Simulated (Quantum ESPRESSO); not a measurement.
# BeS, zinc blende or diamond type, strained in the (001) plane: a series in biaxial strain in the plane, part 5 of 6

What law, if any, do the results for BeS, zinc blende or diamond type, strained in the (001) plane follow against biaxial strain in the plane?

Quantum ESPRESSO 7.5; plane-wave DFT, PBE, GBRV ultrasoft pseudopotentials.

So far. Step 6 (Relaxing cell and ions, -3 %):  The last row is no step: it is a fresh SCF in the final cell with a new plane-wave basis, -0 meV from the row before.

The structure was built from a prototype and need not be the compound's stable phase.

**9. Relaxing cell and ions, 3 %**

File m7.relax.in:

```
&control
  prefix = 'm7.relax'
  outdir = './out'
  pseudo_dir = './pseudo'
  nstep = 40
  forc_conv_thr = 0.001
  calculation = 'vc-relax'
/
&system
  ibrav = 0
  nat = 4
  ntyp = 2
  ecutwfc = 50
  ecutrho = 250
  occupations = 'fixed'
/
&electrons
  conv_thr = 1e-10
  mixing_beta = 0.6
  electron_maxstep = 120
/
&ions
/
&cell
  cell_dofree = 'z'
  press_conv_thr = 0.3
/
ATOMIC_SPECIES
  Be  9.0122  be_pbe_v1.4.uspp.F.UPF
  S   32.0600  s_pbe_v1.4.uspp.F.UPF
CELL_PARAMETERS angstrom
  3.55247947394000 0.00000000000000 0.00000000000000
  0.00000000000000 3.55247947394000 0.00000000000000
  0.00000000000000 0.00000000000000 4.87754395200000
ATOMIC_POSITIONS crystal
  Be  0.000000000000 0.000000000000 0.000000000000
  S   0.500000000000 0.000000000000 0.249999986900
  Be  0.500000000000 0.500000000000 0.500000000000
  S   0.000000000000 0.500000000000 0.750000013100
K_POINTS automatic
  8 8 6 0 0 0
```

On the command line:

```bash
$ OMP_NUM_THREADS=1 mpirun -n 4 pw.x -nk 4 -in m7.relax.in > m7.relax.out
```

Log:

```text
[banner, memory and clock lines left out]
Program PWSCF v.7.5 starts
[...]
Message from routine setup:
[...]
number of electrons       =        20.00
     number of Kohn-Sham states=           10
     kinetic-energy cutoff     =      50.0000  Ry
     charge density cutoff     =     250.0000  Ry
[...]
number of k points=    60
[...]
Dense  grid:    27739 G-vectors     FFT dimensions: (  36,  36,  48)
[...]
Starting wfcs are   18 randomized atomic wfcs
[...]
estimated scf accuracy    <       0.08236185 Ry
[...]
estimated scf accuracy    <       0.00774818 Ry
[...]
estimated scf accuracy    <       0.00081329 Ry
[...]
estimated scf accuracy    <       0.00011901 Ry
[...]
estimated scf accuracy    <       0.00098603 Ry
[...]
estimated scf accuracy    <       0.00000588 Ry
[...]
estimated scf accuracy    <       0.00000550 Ry
[...]
estimated scf accuracy    <       0.00000026 Ry
[...]
estimated scf accuracy    <       0.00000005 Ry
[...]
estimated scf accuracy    <       0.00000007 Ry
[...]
estimated scf accuracy    <       0.00000002 Ry
[...]
highest occupied level (ev):     4.7487
!    total energy              =    -104.99929536 Ry
     estimated scf accuracy    <          1.4E-11 Ry
[...]
one-electron contribution =     -35.46305672 Ry
     hartree contribution      =      16.40589436 Ry
     xc contribution           =     -27.02356007 Ry
     ewald contribution        =     -58.91857293 Ry
     convergence has been achieved in  12 iterations
[...]
Total force =     0.000000     Total SCF correction =     0.000001
[...]
estimated scf accuracy    <       0.00000705 Ry
[...]
estimated scf accuracy    <       0.00000060 Ry
[...]
estimated scf accuracy    <       0.00000005 Ry
[...]
estimated scf accuracy    <          9.3E-09 Ry
[...]
estimated scf accuracy    <       0.00000002 Ry
[...]
highest occupied level (ev):     4.8241
!    total energy              =    -104.99972609 Ry
     estimated scf accuracy    <          1.4E-11 Ry
[...]
one-electron contribution =     -35.31030524 Ry
     hartree contribution      =      16.37144071 Ry
     xc contribution           =     -27.03292738 Ry
     ewald contribution        =     -59.02793418 Ry
     convergence has been achieved in   6 iterations
[...]
Total force =     0.000000     Total SCF correction =     0.000000
[...]
estimated scf accuracy    <       0.00000837 Ry
[...]
estimated scf accuracy    <       0.00000073 Ry
[...]
estimated scf accuracy    <       0.00000006 Ry
[...]
estimated scf accuracy    <       0.00000001 Ry
[...]
estimated scf accuracy    <       0.00000002 Ry
[...]
estimated scf accuracy    <          2.8E-11 Ry
[...]
estimated scf accuracy    <          8.9E-11 Ry
[...]
highest occupied level (ev):     4.9078
!    total energy              =    -105.00007464 Ry
     estimated scf accuracy    <          9.6E-13 Ry
[...]
one-electron contribution =     -35.13992889 Ry
     hartree contribution      =      16.33285887 Ry
     xc contribution           =     -27.04327648 Ry
     ewald contribution        =     -59.14972814 Ry
     convergence has been achieved in   8 iterations
[...]
Total force =     0.000000     Total SCF correction =     0.000000
[...]
estimated scf accuracy    <       0.00001846 Ry
[...]
estimated scf accuracy    <       0.00000158 Ry
[...]
estimated scf accuracy    <       0.00000012 Ry
[...]
estimated scf accuracy    <       0.00000001 Ry
[...]
estimated scf accuracy    <       0.00000002 Ry
[...]
estimated scf accuracy    <          2.0E-11 Ry
[...]
estimated scf accuracy    <          1.9E-11 Ry
[...]
estimated scf accuracy    <          2.4E-11 Ry
[...]
estimated scf accuracy    <          7.3E-12 Ry
[...]
estimated scf accuracy    <          1.7E-12 Ry
[...]
highest occupied level (ev):     5.0348
!    total energy              =    -105.00034820 Ry
     estimated scf accuracy    <          4.6E-14 Ry
[...]
one-electron contribution =     -34.87964992 Ry
     hartree contribution      =      16.27364169 Ry
     xc contribution           =     -27.05892273 Ry
     ewald contribution        =     -59.33541724 Ry
     convergence has been achieved in  11 iterations
[...]
Total force =     0.000000     Total SCF correction =     0.000000
[...]
estimated scf accuracy    <       0.00000303 Ry
[...]
estimated scf accuracy    <       0.00000026 Ry
[...]
estimated scf accuracy    <       0.00000002 Ry
[...]
estimated scf accuracy    <          1.3E-09 Ry
[...]
estimated scf accuracy    <          1.4E-09 Ry
[...]
estimated scf accuracy    <          3.1E-12 Ry
[...]
estimated scf accuracy    <          1.0E-12 Ry
[...]
highest occupied level (ev):     5.0870
!    total energy              =    -105.00037288 Ry
     estimated scf accuracy    <          2.0E-13 Ry
[...]
one-electron contribution =     -34.77203373 Ry
     hartree contribution      =      16.24905944 Ry
     xc contribution           =     -27.06533147 Ry
     ewald contribution        =     -59.41206712 Ry
     convergence has been achieved in   8 iterations
[...]
Total force =     0.000000     Total SCF correction =     0.000000
[...]
number of electrons       =        20.00
     number of Kohn-Sham states=           10
     kinetic-energy cutoff     =      50.0000  Ry
     charge density cutoff     =     250.0000  Ry
[...]
number of k points=    60
[...]
Dense  grid:    26953 G-vectors     FFT dimensions: (  36,  36,  45)
[...]
Starting wfcs are   18 randomized atomic wfcs
[...]
estimated scf accuracy    <       0.08341645 Ry
[...]
estimated scf accuracy    <       0.00649489 Ry
[...]
estimated scf accuracy    <       0.00045582 Ry
[...]
estimated scf accuracy    <       0.00004713 Ry
[...]
estimated scf accuracy    <       0.00031362 Ry
[...]
estimated scf accuracy    <       0.00000869 Ry
[...]
estimated scf accuracy    <       0.00000027 Ry
[...]
estimated scf accuracy    <       0.00000015 Ry
[...]
estimated scf accuracy    <          5.5E-09 Ry
[...]
estimated scf accuracy    <          6.7E-10 Ry
[...]
estimated scf accuracy    <          1.5E-10 Ry
[...]
estimated scf accuracy    <          1.2E-10 Ry
[...]
highest occupied level (ev):     5.0870
!    total energy              =    -105.00036767 Ry
     estimated scf accuracy    <          5.0E-13 Ry
[...]
one-electron contribution =     -34.77202587 Ry
     hartree contribution      =      16.24904638 Ry
     xc contribution           =     -27.06532106 Ry
     ewald contribution        =     -59.41206712 Ry
     convergence has been achieved in  13 iterations
[...]
Total force =     0.000108     Total SCF correction =     0.000000
[...]
```

The job ended after 76 s (4 MPI ranks of Intel Xeon Platinum 8488C (Sapphire Rapids), shared host; peak memory 0.39 GiB; 5 min of CPU time).

Step by step:

```
step  energy less that of the first step (eV)  largest force (eV/Å)  volume (Å³)
   1                                   0.0000                0.0000        61.56
   2                                  -0.0059                0.0000        61.22
   3                                  -0.0106                0.0000        60.86
   4                                  -0.0143                0.0000        60.31
   5                                  -0.0147                0.0000        60.09
   6                                  -0.0146                0.0020        60.09
```

```
conventional cell, symmetrised  before  after  change
                         a (Å)   3.552  3.552  +0.0 %
                         b (Å)   3.552  3.552  +0.0 %
                         c (Å)   4.878  4.761  -2.4 %
              volume (Å³/atom)   15.39  15.02  -2.4 %
```

 The last row is no step: it is a fresh SCF in the final cell with a new plane-wave basis, +0 meV from the row before.

This step gave:

* free energy: -1428.6028 eV
* valence top, on the run's zero: 5.087 eV

**10. Self-consistent run, 3 %**

File m7.scf.in:

```
&control
  prefix = 'm7.scf'
  outdir = './out'
  pseudo_dir = './pseudo'
  calculation = 'scf'
  tprnfor = .true.
/
&system
  ibrav = 0
  nat = 4
  ntyp = 2
  ecutwfc = 40
  ecutrho = 200
  occupations = 'fixed'
  nbnd = 14
/
&electrons
  conv_thr = 1e-09
  mixing_beta = 0.6
  electron_maxstep = 120
/
ATOMIC_SPECIES
  Be  9.0122  be_pbe_v1.4.uspp.F.UPF
  S   32.0600  s_pbe_v1.4.uspp.F.UPF
CELL_PARAMETERS angstrom
  3.55247947400000 0.00000000000000 0.00000000000000
  0.00000000000000 3.55247947400000 0.00000000000000
  0.00000000000000 0.00000000000000 4.76108284600000
ATOMIC_POSITIONS crystal
  Be  0.000000000000 0.000000000000 0.000000000000
  S   0.500000000000 0.000000000000 0.250000000000
  Be  0.500000000000 0.500000000000 0.500000000000
  S   0.000000000000 0.500000000000 0.750000000000
K_POINTS automatic
  8 8 6 0 0 0
```

On the command line:

```bash
$ OMP_NUM_THREADS=1 mpirun -n 4 pw.x -nk 4 -in m7.scf.in > m7.scf.out
```

Log:

```text
[banner, memory and clock lines left out]
Program PWSCF v.7.5 starts
[...]
Message from routine setup:
[...]
number of electrons       =        20.00
     number of Kohn-Sham states=           14
     kinetic-energy cutoff     =      40.0000  Ry
     charge density cutoff     =     200.0000  Ry
[...]
number of k points=    60
[...]
Dense  grid:    19397 G-vectors     FFT dimensions: (  32,  32,  45)
[...]
Starting wfcs are   18 randomized atomic wfcs
[...]
estimated scf accuracy    <       0.08243005 Ry
[...]
estimated scf accuracy    <       0.00725029 Ry
[...]
estimated scf accuracy    <       0.00049571 Ry
[...]
estimated scf accuracy    <       0.00002927 Ry
[...]
estimated scf accuracy    <       0.00001346 Ry
[...]
estimated scf accuracy    <       0.00000005 Ry
[...]
estimated scf accuracy    <       0.00000019 Ry
[...]
estimated scf accuracy    <       0.00000002 Ry
[...]
estimated scf accuracy    <          1.1E-09 Ry
[...]
highest occupied, lowest unoccupied level (ev):     5.0870    7.9028
!    total energy              =    -104.99987640 Ry
     estimated scf accuracy    <          2.0E-10 Ry
[...]
one-electron contribution =     -34.77041472 Ry
     hartree contribution      =      16.24673463 Ry
     xc contribution           =     -27.06412917 Ry
     ewald contribution        =     -59.41206713 Ry
     convergence has been achieved in  10 iterations
[...]
Total force =     0.000113     Total SCF correction =     0.000001
[...]
```

It took 17 s on 4 MPI ranks; peak memory 0.32 GiB.

Read from the output:

| Quantity | Value |
| --- | --- |
| free energy | -1428.5961 eV |
| conduction bottom, on the run's zero | 7.903 eV |
| gap by band count | 2.816 eV |

**11. Complex band structure, 3 %**

File m7.cbs.in:

```
&inputcond
  outdir = './out'
  prefixl = 'm7.scf'
  band_file = 'm7.cbs'
  ikind = 0
  ewind = 4.0
  epsproj = 1e-05
  nz1 = 7
  energy0 = 4.95
  denergy = -0.15
/
3
  0.00000000 0.00000000 1.00000000
  0.50000000 0.00000000 1.00000000
  0.50000000 0.50000000 1.00000000
41
```

On the command line:

```bash
$ OMP_NUM_THREADS=1 mpirun -n 4 pwcond.x -in m7.cbs.in > m7.cbs.out
```

Log:

```text
[banner, memory and clock lines left out]
Program PWCOND v.7.5 starts
[citation notice left out]

[...]
./out/m7.scf.save/

     IMPORTANT: XC functional enforced from input :
     Exchange-correlation= PBE
                           (   1   4   3   4   0   0   0)
     Any further DFT definition will be discarded
     Please, verify this is what you really want

     Reading collected, re-writing distributed wavefunctions

===== INPUT FILE containing the left lead =====

     GEOMETRY:

     lattice parameter (alat)  =       6.7132  a.u.
[...]
Left moving states:
   k1(2pi/a)   k2(2pi/a)   E-Ef (eV)
  -0.2212736   0.0000000   4.8000000
   0.3155107  -0.0000000   4.8000000
[... further energies and points left out ...]
---  E-Ef =   -0.9000000  k =    0.5000000   0.5000000
---  ie =         40  ik =          3
 Nchannels of the left tip =            0
 Right moving states:
   k1(2pi/a)   k2(2pi/a)   E-Ef (eV)
 Left moving states:
   k1(2pi/a)   k2(2pi/a)   E-Ef (eV)

---  E-Ef =   -1.0500000  k =    0.5000000   0.5000000
---  ie =         41  ik =          3
 Nchannels of the left tip =            0
 Right moving states:
   k1(2pi/a)   k2(2pi/a)   E-Ef (eV)
 Left moving states:
   k1(2pi/a)   k2(2pi/a)   E-Ef (eV)

[...]
```

It took 2.1 min on 4 MPI ranks; peak memory 0.28 GiB.

K across = (0, 0) in the cell's reciprocal vectors; values within 0.0025 1/Å of each other count once, columns are sorted by size at each energy, a dash where no further value was kept. The Im kz of the slowest decaying states by energy, zero at the highest filled level of the SCF mesh:

```
energy (eV)  decay 1 (Å⁻¹)  decay 2 (Å⁻¹)  decay 3 (Å⁻¹)
      -1.05          0.763           1.60            1.8
      -0.60          0.722           1.52           1.77
      -0.15          0.123          0.678           1.43
       0.00          0.013          0.191          0.662
       0.30          0.157          0.271           0.63
       0.75          0.234          0.342          0.578
       1.20          0.278          0.384          0.519
       1.65          0.305           0.41           0.45
       2.25          0.322          0.325          0.423
       2.70          0.153          0.324          0.422
       3.15          0.318          0.411          0.676
       3.60          0.302           0.39          0.523
       4.05          0.277           0.34          0.359
       4.50          0.238          0.313           1.36
       4.95          0.174          0.247           1.32
```

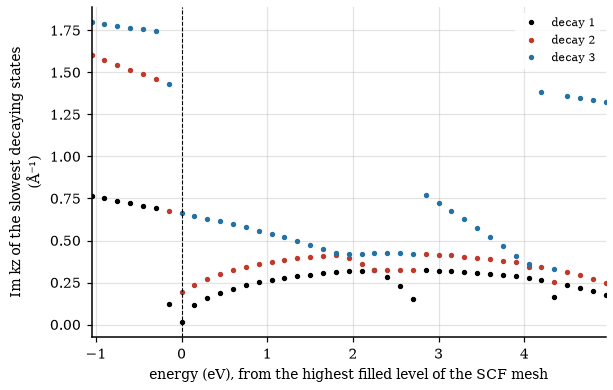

Im kz of the slowest decaying states against energy.

(Part 5 of 6 ends here.)

[Logs are printed without paths, hosts, clocks, repeated set-up lines and the standing remarks that a program may print on its own settings, such as how far it seeks lower states.]

[Hosts, paths, dates, database ids (printed as entryN), source tags and the programs' standing remarks are cut or masked in the printed files.]

[Maps of the electrostatic potential energy from the unnamed code leave out the sawtooth potential of an applied field or a dipole correction, so their vacuum need not be flat; planar profiles and work functions include it.]
